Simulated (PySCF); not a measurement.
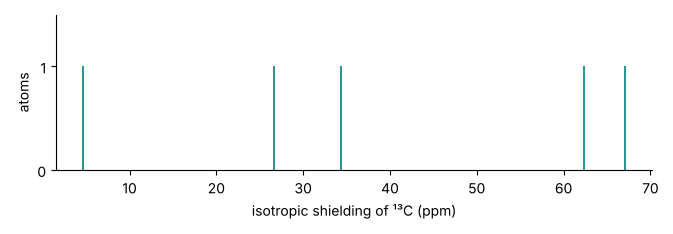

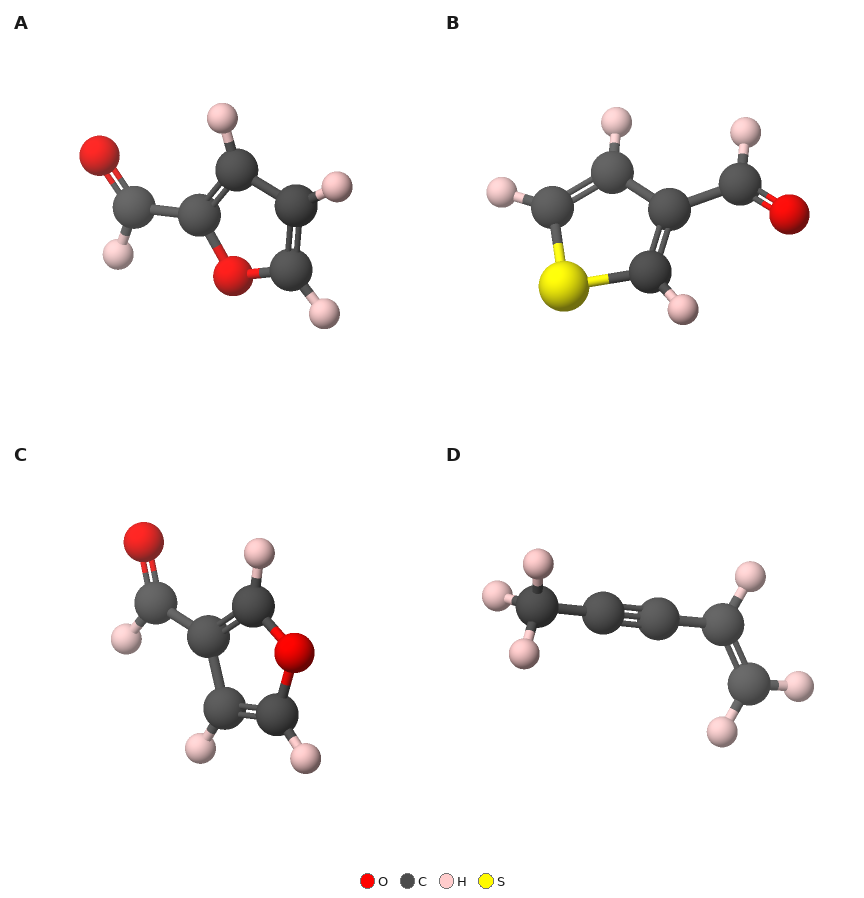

The sticks are computed shieldings of one of the molecules, for one fixed geometry (GFN2-xTB) with near-equal lines merged to their mean. Low shielding means a high chemical shift. Method: GIAO PBE0/pcSseg-1 NMR shielding, non-relativistic, gas phase (PySCF 2.14.0).

Match the spectrum to a structure.

Answer. A, `O=Cc1ccco1`. Its 5 C atoms give lines at 4.6, 26.6, 34.4, 62.4, 67.1 ppm.

Cost: 4 timed runs behind this (PBE0/pcSseg-1 NMR shielding; inputs of 11 atoms) took 8.2 to 12 s of wall time each, on one thread (processor not recorded).
